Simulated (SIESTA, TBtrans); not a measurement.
# 17 atomic layers of InAs(001), As-terminated, between W(100) leads (relaxed at zero bias, lead layers held): electron transport, part 2 of 3

A study of how the conductance of 17 atomic layers of InAs(001), As-terminated, between W(100) leads (relaxed at zero bias, lead layers held) changes with the level of theory. The current runs along the third cell vector; the first and last atoms are layers of the leads.

SIESTA 5.4.2 and TBtrans 5.4.2; PBE, numerical atomic orbitals (DZP), PseudoDojo norm-conserving files converted to PSML; other levels are named step by step (the session's first sound run).

So far. Step 2 (Relaxation with the leads held): The path lists 9 of the run's 10 geometries; the energy of the last one is missing from the table. From the first geometry to the last the energy changes by -1.35 eV. Step 3 (Bulk run of the lead): SIESTA lists orbital radii in bohr. The longest on the lead's atoms, 6.68 bohr, is 3.54 Å, so two such orbitals overlap up to 7.07 Å; the nearest atoms of layers two apart are 8.26 Å apart.

## (4) The junction at zero bias, case PBE, DZP, periodic

This step: PBE, numerical atomic orbitals (DZP), PseudoDojo norm-conserving files converted to PSML; periodic run of the junction (SIESTA 5.4.2).

System of this step: 17 atomic layers of InAs(001), As-terminated, between W(100) leads as built, then relaxed. The cell holds 43 atoms: 26 W, 9 As and 8 In. Its edges and angles: a = 4.497 Å, b = 4.497 Å, c = 46.859 Å, α = 90.0°, β = 90.0°, γ = 90.0°. Regions: left electrode layer, 8 atoms (8 W); scattering region, 27 atoms (10 W, 9 As and 8 In); right electrode layer, 8 atoms (8 W). The structure's axis is c.

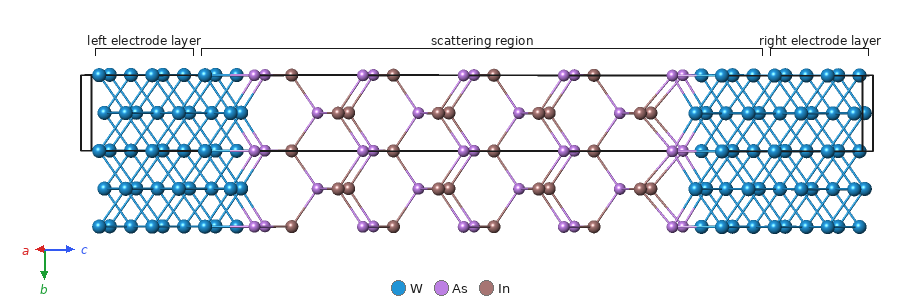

The cell of this step (tungsten blue, arsenic purple, indium brown). 1×2×1 cells are drawn. Some periodic images of atoms are drawn too.

The junction runs as a periodic cell, and its Hamiltonian is saved for the transmission.

File DEV.fdf:

```
SystemLabel DEV
NumberOfAtoms 43
NumberOfSpecies 3
%block ChemicalSpeciesLabel
  1 74 W
  2 33 As
  3 49 In
%endblock ChemicalSpeciesLabel
LatticeConstant 1.0 Ang
%block LatticeVectors
  4.497199 0.000000 0.000000
  0.000000 4.497199 0.000000
  0.000000 0.000000 46.858923
%endblock LatticeVectors
AtomicCoordinatesFormat Ang
%block AtomicCoordinatesAndAtomicSpecies
  0.000000 0.000000 0.795000 1
  2.248600 2.248600 0.795000 1
  2.248600 0.000000 2.385000 1
  0.000000 2.248600 2.385000 1
  0.000000 0.000000 3.975000 1
  2.248600 2.248600 3.975000 1
  2.248600 0.000000 5.565000 1
  0.000000 2.248600 5.565000 1
  0.000000 0.000000 7.136070 1
  2.248600 2.248600 7.213554 1
  2.248600 0.000000 8.719605 1
  0.000000 2.248600 8.674522 1
  0.000000 0.000001 10.100531 2
  2.248600 -0.000002 12.024083 3
  2.248600 2.248598 13.572596 2
  0.000000 2.248600 15.117721 3
  0.000000 0.000000 16.606049 2
  2.248600 0.000000 18.119324 3
  2.248600 2.248600 19.619692 2
  0.000000 2.248600 21.131693 3
  0.000000 0.000000 22.642164 2
  2.248600 0.000000 24.144620 3
  2.248600 2.248600 25.650614 2
  0.000000 2.248599 27.144275 3
  0.000000 -0.000000 28.649766 2
  2.248600 0.000000 30.143900 3
  2.248600 2.248600 31.693235 2
  0.000000 2.248600 33.239744 3
  0.000000 0.000000 35.162558 2
  2.248600 0.000000 36.593825 1
  0.000000 2.248600 36.546603 1
  0.000001 0.000000 38.134789 1
  2.248600 2.248600 38.054349 1
  2.248600 0.000000 39.712542 1
  0.000000 2.248600 39.719334 1
  0.000000 0.000000 41.293923 1
  2.248600 2.248600 41.293923 1
  2.248600 0.000000 42.883923 1
  0.000000 2.248600 42.883923 1
  0.000000 0.000000 44.473923 1
  2.248600 2.248600 44.473923 1
  2.248600 0.000000 46.063923 1
  0.000000 2.248600 46.063923 1
%endblock AtomicCoordinatesAndAtomicSpecies
XC.Functional GGA
XC.Authors PBE
PAO.BasisSize DZP
PAO.EnergyShift 0.01 Ry
PAO.SplitNorm 0.15
Mesh.Cutoff 300 Ry
ElectronicTemperature 300 K
Spin non-polarized
MaxSCFIterations 200
SCF.MustConverge true
SCF.DM.Tolerance 0.0001
SCF.H.Tolerance 0.001 eV
SCF.Mixer.Method Pulay
SCF.Mixer.Weight 0.05
SCF.Mixer.History 10
WriteMullikenPop 1
%block kgrid.MonkhorstPack
  6 0 0 0.0
  0 6 0 0.0
  0 0 2 0.0
%endblock kgrid.MonkhorstPack
%block TS.Elecs
  Left
  Right
%endblock TS.Elecs
%block TS.Elec.Left
  HS ELEC.TSHS
  DM-init bulk
  chemical-potential Left
  semi-inf-direction -A3
  electrode-position 1
  bulk true
  Eta 0.0001 eV
  Out-of-core true
  tbt.Out-of-core false
%endblock TS.Elec.Left
%block TS.Elec.Right
  HS ELEC.TSHS
  DM-init bulk
  chemical-potential Right
  semi-inf-direction +A3
  electrode-position end -1
  bulk true
  Eta 0.0001 eV
  Out-of-core true
  tbt.Out-of-core false
%endblock TS.Elec.Right
%block TS.ChemPots
  Left
  Right
%endblock TS.ChemPots
%block TS.ChemPot.Left
  mu V/2
  contour.eq
    begin
      C-Left
      T-Left
    end
%endblock TS.ChemPot.Left
%block TS.Contour.C-Left
  part circle
  from -100.0 eV + V/2 to -10 kT + V/2
  points 40
  method g-legendre
%endblock TS.Contour.C-Left
%block TS.Contour.T-Left
  part tail
  from prev to inf
  points 10
  method g-fermi
%endblock TS.Contour.T-Left
%block TS.ChemPot.Right
  mu -V/2
  contour.eq
    begin
      C-Right
      T-Right
    end
%endblock TS.ChemPot.Right
%block TS.Contour.C-Right
  part circle
  from -100.0 eV - V/2 to -10 kT - V/2
  points 40
  method g-legendre
%endblock TS.Contour.C-Right
%block TS.Contour.T-Right
  part tail
  from prev to inf
  points 10
  method g-fermi
%endblock TS.Contour.T-Right
TS.Elecs.Neglect.Principal true
TS.Contours.Eq.Pole 2.5 eV
%block TS.Contours.nEq
  neq
%endblock TS.Contours.nEq
%block TS.Contour.nEq.neq
  part line
  from -|V|/2 - 5 kT to |V|/2 + 5 kT
  delta 0.02 eV
  method mid-rule
%endblock TS.Contour.nEq.neq
Diag.ParallelOverK true
SaveElectrostaticPotential true
DM.UseSaveDM true
SolutionMethod diagon
TS.HS.Save true
```

On the command line:

```sh
> OMP_NUM_THREADS=1 mpirun -n 4 siesta DEV.fdf > periodic.scf0.out
```

Log:

```text
[set-up: chosen lines alone; mixer, timer, moment and ruler lines and repeats of a warning are left out throughout]
                           *  WELCOME TO SIESTA  *
reinit: Reading from file DEV.fdf
reinit: System Label: DEV
Semicore shell(s) with  8 electrons included in the valence for W
Semicore shell(s) with 10 electrons included in the valence for As
Semicore shell(s) with 10 electrons included in the valence for In
# WARNING: This information might be incomplete!
siesta: System type = bulk
initatomlists: Number of atoms, orbitals, and projectors:     43   800  1138
redata: Spin configuration                          = none
redata: Mesh Cutoff                                 =   300.0000 Ry
redata: Max. number of SCF Iter                     =      200
Total number of electrons:   603.000000
siesta: k-grid: Number of k-points = 46
Attempting to read DM from file... Failed...
InitMesh: MESH = 48 x 48 x 500 = 1152000
InitMesh: Mesh cutoff (required, used) =   300.000   314.672 Ry
[...]
iscf     Eharris(eV)        E_KS(eV)     FreeEng(eV)     dDmax    Ef(eV) dHmax(eV)
   scf:    1   -93546.862717   -93903.934407   -93903.961900  1.383716 -2.377524 83.760888
   scf:    2   -51315.955319   -80665.597850   -80665.664299  1.100139 -3.630021815.864610
   scf:    3   -92446.078211   -94004.885836   -94004.920954  1.127922 -2.587986 54.235691
   scf:    4   -94050.594838   -94034.590793   -94034.625754  0.058881 -2.661777 32.735662
   scf:    5   -94045.091602   -94042.573647   -94042.606032  0.046777 -2.688983 25.811548
   scf:    6   -94054.110985   -94048.879382   -94048.909330  0.024817 -2.756660 21.277014
   scf:    7   -94063.197057   -94059.217102   -94059.253927  0.092203 -2.945222  5.104094
   scf:    8   -94050.626259   -94060.078139   -94060.107109  0.199454 -3.331910 15.187049
   scf:    9   -94056.597839   -94064.008828   -94064.039618  0.066883 -3.361929 10.311132
   scf:   10   -94065.824504   -94065.065326   -94065.098306  0.028719 -3.369295  8.613997
   scf:   11   -94063.417462   -94065.809683   -94065.843201  0.043731 -3.364490  4.537463
   scf:   12   -94066.045717   -94065.942775   -94065.976473  0.005305 -3.366438  4.760501
   scf:   13   -94066.182464   -94066.453648   -94066.488319  0.017059 -3.363660  0.967136
   scf:   14   -94066.402065   -94066.467796   -94066.502206  0.005411 -3.364235  1.105653
   scf:   15   -94066.457808   -94066.487258   -94066.521947  0.006596 -3.379172  0.615613
   scf:   16   -94066.497553   -94066.495467   -94066.530143  0.002329 -3.378882  0.126580
   scf:   17   -94066.497321   -94066.497008   -94066.531846  0.002250 -3.382128  0.157585
   scf:   18   -94066.497364   -94066.497312   -94066.532179  0.000547 -3.382672  0.045587
   scf:   19   -94066.497546   -94066.497459   -94066.532356  0.000600 -3.381842  0.029995
   scf:   20   -94066.497559   -94066.497523   -94066.532448  0.000402 -3.381712  0.024800
   scf:   21   -94066.497649   -94066.497595   -94066.532555  0.000731 -3.381381  0.011166
   scf:   22   -94066.497601   -94066.497601   -94066.532580  0.000453 -3.381455  0.008008
   scf:   23   -94066.497602   -94066.497602   -94066.532583  0.000055 -3.381436  0.004922
   scf:   24   -94066.497610   -94066.497606   -94066.532586  0.000077 -3.381462  0.003661
   scf:   25   -94066.497609   -94066.497608   -94066.532587  0.000030 -3.381413  0.003579
   scf:   26   -94066.497612   -94066.497610   -94066.532588  0.000043 -3.381391  0.002819
   scf:   27   -94066.497619   -94066.497615   -94066.532589  0.000082 -3.381234  0.002572
   scf:   28   -94066.497620   -94066.497617   -94066.532590  0.000062 -3.381165  0.001464
   scf:   29   -94066.497618   -94066.497618   -94066.532590  0.000038 -3.381155  0.000648
SCF Convergence by DM+H criterion
max |DM_out - DM_in|         :     0.0000375825
max |H_out - H_in|      (eV) :     0.0006479762
SCF cycle converged after 29 iterations
[...]
siesta: E_KS(eV) =           -94066.4976
[...]
Max    0.402560    constrained
[...]
siesta: Final energy (eV):
siesta:  Band Struct. =  -17098.235923
siesta:       Kinetic =   42127.123125
siesta:       Hartree =  185129.255706
siesta:         Edftu =       0.000000
siesta:       Eso     =       0.000000
siesta:    Ext. field =       0.000000
siesta:         Exch. =  -20539.480796
siesta:         Corr. =   -1348.931431
siesta:     Bulk bias =       0.000000
siesta:   Exch.-corr. =  -21888.412227
siesta:  Ion-electron = -414984.709953
siesta:       Ion-ion =  115550.245730
siesta:       Ekinion =       0.000000
siesta: D3 dispersion =       0.000000
siesta:         Total =  -94066.497618
siesta:         Fermi =      -3.381155
[...]
WARNING: BASIS_ENTHALPY and BASIS_HARRIS_ENTHALPY files are deprecated. They will be removed in future releases.
[...]
Job completed
Job completed
```

The job ended after 13 min (4 MPI ranks of Arm Neoverse V1, shared host; peak memory 2 GiB).

Numbers from this step:

* free energy: -94066.5326 eV
* Fermi energy: -3.381 eV
* orbitals: 800
* lead step: 0.05761 eV

This run is periodic; the leads' self-energies come in only at the next step. Counted from each run's Fermi level, the end layer's on-site energies lie 0.058 eV from those of the bulk electrode, a step that scatters a little. The largest force on an atom between the electrode layers is 0.38 eV/Å.

## (5) T(E) at 0 V, case PBE, DZP, periodic

This step: PBE, numerical atomic orbitals (DZP), PseudoDojo norm-conserving files converted to PSML; Hamiltonian of the periodic cell between leads' self-energies (TBtrans 5.4.2).

T(E) comes from the Green function of the saved Hamiltonian with both leads attached, energy by energy.

File TBT.fdf:

```
TS.Voltage 0 eV
TBT.HS DEV.TSHS
%block TBT.k
  12 0 0 0.0
  0 12 0 0.0
  0 0 1 0.0
%endblock TBT.k
%block TBT.Contour.line
  from -1.02 eV to 1.02 eV
  delta 0.04 eV
  method mid-rule
%endblock TBT.Contour.line
TBT.T.Bulk true
TBT.DOS.Gf true
TBT.T.Eig 0
TBT.Elecs.Eta 0.0001 eV
%include DEV.fdf
```

On the command line:

```sh
> OMP_NUM_THREADS=1 mpirun -n 4 tbtrans TBT.fdf > periodic.tbt0.out
```

Log:

```text
[set-up: chosen lines alone; mixer, timer, moment and ruler lines and repeats of a warning are left out throughout]
                           *  WELCOME TO TBtrans  *
reinit: Reading from file TBT.fdf
reinit: System Label: DEV
tbt: Number of transport k-points = 74
tbt: Electronic temperature (reference)             =  300.0000 K
tbt: No applied bias
tbt:           >> Electrodes <<
tbt: >> Left
tbt:   Chemical shift                               =    0.000000 eV
tbt:   Electronic temperature                       =  300.000000 K
tbt:   Electrode self-energy imaginary Eta          =  0.1000E-03 eV
tbt: >> Right
tbt:   Chemical shift                               =    0.000000 eV
tbt:   Electronic temperature                       =  300.000000 K
tbt:   Electrode self-energy imaginary Eta          =  0.1000E-03 eV
ts:              >> TBtrans contour <<
 Left principal cell is perfect!
 Right principal cell is perfect!
Region (27): [A]-device
  [ 9 -- 35 ]
  [ 1 -- 8 ]
  [ 9 -- 14 ]
  [ 36 -- 43 ]
  [ 28 -- 35 ]
Region (5): [TRI] device region
tbt: [memory] sum of electrode and sparse: 23.336 MB
tbt: Estimated file size of DEV.TBT.nc: 11.571 MB
[...]
Currents (ensure entire Fermi function window):
Left -> Right, V [V] / I [A]:  0.00000     V /  0.00000     A
Left -> Right, V [V] / P [W]:  0.00000     V /  0.00000     W
```

Elapsed: 6.9 min, on 4 MPI ranks; peak memory 0.28 GiB.

This step gave:

```
transmission at the Fermi level : 0.01612
open channels of the lead       : 2.568
conductance                     : 0.01764 G₀
conductance per area            : 6.76e12 S/m²
```

One spin. The transmission by energy, zero at the Fermi level:

```csv
energy (eV),transmission
-1.000,0.00797
-0.960,0.0322
-0.840,0.00734
-0.800,0.0402
-0.720,0.0222
-0.680,8.5e-4
-0.520,0.00417
-0.400,0.00807
-0.240,0.00473
-0.080,0.0311
0.000,0.0161
0.080,0.00644
0.240,0.00602
0.400,0.00911
0.520,0.0250
0.680,0.0464
0.840,0.164
1.000,0.253
```

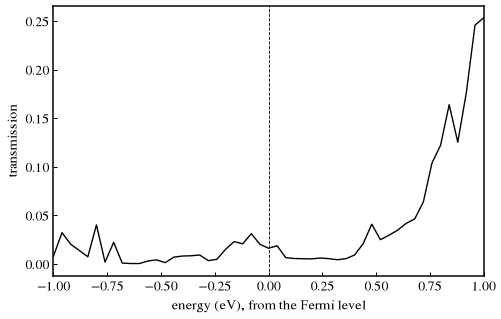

Transmission, plotted against energy.

At the mean Fermi level; k in fractions of b1, b2. Transmission by k, the first 40 of 74 rows:

```csv
k1,k2,weight,t
-0.4167,0,0.01389,0.001155
-0.3333,0,0.01389,0.01256
-0.25,0,0.01389,0.04176
-0.1667,0,0.01389,0.03534
-0.08333,0,0.01389,0.003091
0,0,0.006944,1.39e-6
0.5,0,0.006944,6.39e-8
-0.4167,0.08333,0.01389,1.29e-4
-0.3333,0.08333,0.01389,0.001816
-0.25,0.08333,0.01389,0.01229
-0.1667,0.08333,0.01389,0.1966
-0.08333,0.08333,0.01389,0.005999
0,0.08333,0.01389,0.003647
0.08333,0.08333,0.01389,0.005999
0.1667,0.08333,0.01389,0.1966
0.25,0.08333,0.01389,0.01229
0.3333,0.08333,0.01389,0.001816
0.4167,0.08333,0.01389,1.29e-4
0.5,0.08333,0.01389,3.36e-9
-0.4167,0.1667,0.01389,7.26e-8
-0.3333,0.1667,0.01389,5.00e-7
-0.25,0.1667,0.01389,3.92e-6
-0.1667,0.1667,0.01389,0.002382
-0.08333,0.1667,0.01389,0.2397
0,0.1667,0.01389,0.04459
0.08333,0.1667,0.01389,0.2397
0.1667,0.1667,0.01389,0.002382
0.25,0.1667,0.01389,3.92e-6
0.3333,0.1667,0.01389,5.00e-7
0.4167,0.1667,0.01389,7.26e-8
0.5,0.1667,0.01389,2.16e-13
-0.4167,0.25,0.01389,1.25e-7
-0.3333,0.25,0.01389,4.89e-8
-0.25,0.25,0.01389,1.31e-8
-0.1667,0.25,0.01389,6.72e-6
-0.08333,0.25,0.01389,0.01796
0,0.25,0.01389,0.04047
0.08333,0.25,0.01389,0.01796
0.1667,0.25,0.01389,6.72e-6
0.25,0.25,0.01389,1.31e-8
```

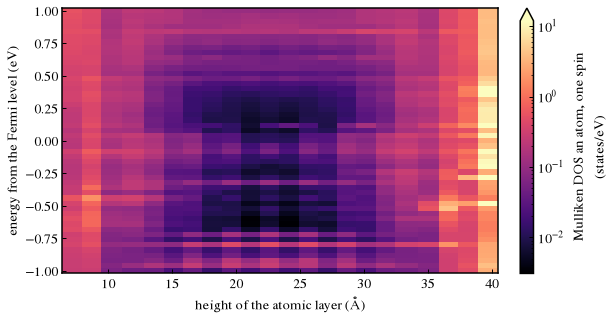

Mulliken DOS an atom, one spin over height of the atomic layer and energy from the Fermi level.

One spin. Open channels of the lead against energy, zero at the Fermi level:

```csv
energy (eV),open channels of the lead
-1.000,2.68
-0.800,2.54
-0.600,2.43
-0.400,2.29
-0.200,2.32
0.000,2.57
0.200,2.87
0.400,3.37
0.600,3.73
0.800,4.44
1.000,4.69
```

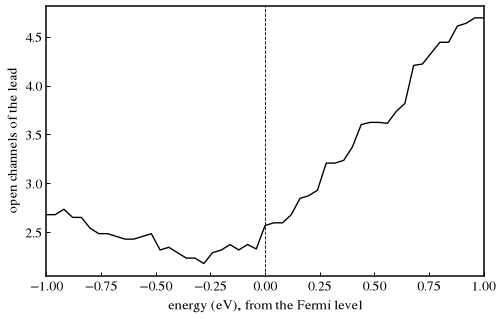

Open channels of the lead, plotted against energy.

One spin; device region. Table of density of states, device by energy, zero at the Fermi level; read off at these points:

```csv
energy (eV),"density of states, device (states/eV)"
-1.000,9.12
-0.880,8.77
-0.760,6.93
-0.640,7.65
-0.520,17.1
-0.480,52.6
-0.400,8.18
-0.280,85.2
-0.200,32.0
-0.160,27.1
-0.040,12.9
0.000,10.4
0.040,27.1
0.120,39.3
0.160,21.7
0.280,18.4
0.400,32.7
0.520,11.0
0.640,13.6
0.760,14.1
0.880,13.9
1.000,13.9
```

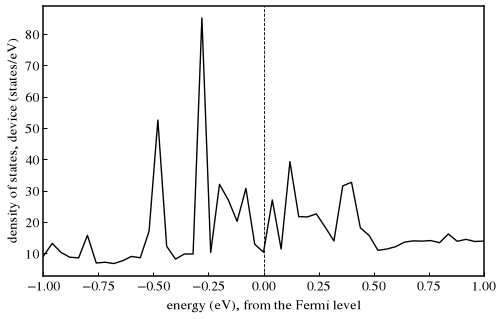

Density of states, device, plotted against energy.

The conductance is 0.0176 G0. The layers next to the electrodes carry up to 7.8 times the density of states of their neighbours, as a mean over the energy window, which a clean join to the bulk electrodes would not give, so these densities of states aren't the junction's own. In two junctions of this kind that were run again with their own Hamiltonian in the electrode layers, the excess vanished and the conductance moved by 4 and 5 % (one of them with a smaller broadening too); single k-points can move more. By hand: With G0 = 2e²/h = 77.48 µS, G = 0.0176 × 77.48 µS = 1.37 µS, a resistance of 732 kΩ a cell. Per area that is a resistance of 0.148 Ω µm². The largest transmission lies at k = (-0.08, 0.17), 0.24.

[end of part 2 of 3]

[Logs are printed without paths, hosts, clocks, repeated set-up lines and the standing remarks that a program may print on its own settings, such as how far it seeks lower states.]

[Hosts, paths, dates, database ids (printed as entryN), source tags and the programs' standing remarks are cut or masked in the printed files.]

[The hand estimate by Mott's formula is printed only where it lies within 25 % of the full integral.]
